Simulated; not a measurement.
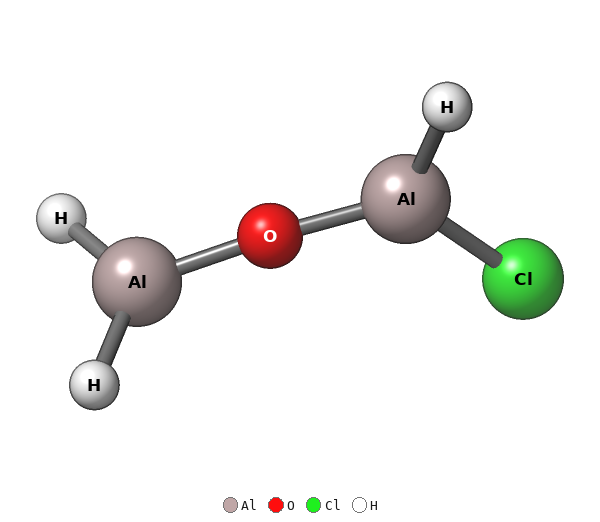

Ball-and-stick drawing of a structure.

The computed structure is the end point of a PBE0-D4/def2-TZVP optimisation. No frequency run is at hand to confirm it as a minimum.

> What is the molecular formula?

Al2ClH3O, 7 atoms: 2 aluminium, 1 chlorine, 3 hydrogen and 1 oxygen.

> What is the point group of this geometry?

Cs.

> How many sets of symmetry-equivalent atoms are there?

6: 1 Al, 1 O, 1 Al, 1 Cl, 2 H, 1 H.

Time and hardware: a run of the PBE0-D4/def2-TZVP calculation behind this (7 atoms in its input) took 19 s on 2 threads of Arm Neoverse V2. The host was shared with other jobs. The program was a development build.
